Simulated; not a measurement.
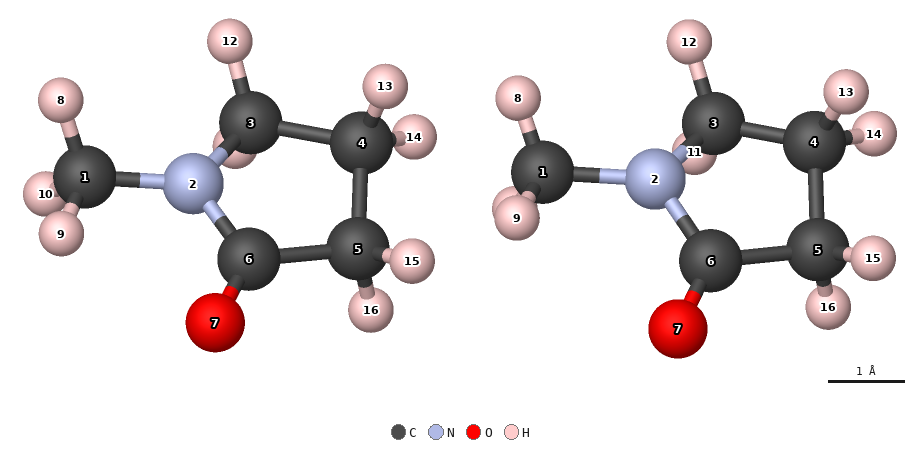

Two geometries of C5H9NO (coarse preliminary run), drawn at one scale. One is the start of a relaxation, the other its converged end. The picture is a ball-and-stick view, seen at a tilt.

The calculation used RKS PBE-D4/def2-SVP. (force threshold 0.03 eV/Å; at most 200 steps)

**Which of the two is the end point?**

The left one is the relaxed one. The start comes from a force field. The atom that moves furthest after the best rigid fit is H9 (0.26 Å). Largest moves by element: H 0.26 Å, O 0.15 Å, N 0.10 Å, C 0.09 Å. Near-neighbour distances that change, for instance: C3–C4 1.409 → 1.544 Å, C1–H8 1.035 → 1.112 Å, C1–H10 1.060 → 1.114 Å, C1–H9 1.160 → 1.108 Å. Among the angles between lasting bonds that change: H13–C4–H14 100.9° → 107.5°, C3–C4–H13 115.9° → 109.4°, H8–C1–H10 113.5° → 108.1°. After 6 geometry steps the energy has fallen by 71.1 kJ/mol. Largest force component: 6 eV/Å at the start, 0.022 eV/Å at the end. The run took roughly 40 core-seconds on a shared host.

Hardware used: 2 threads of AMD EPYC 7R13. The machine was shared with other jobs. The program was a development build.
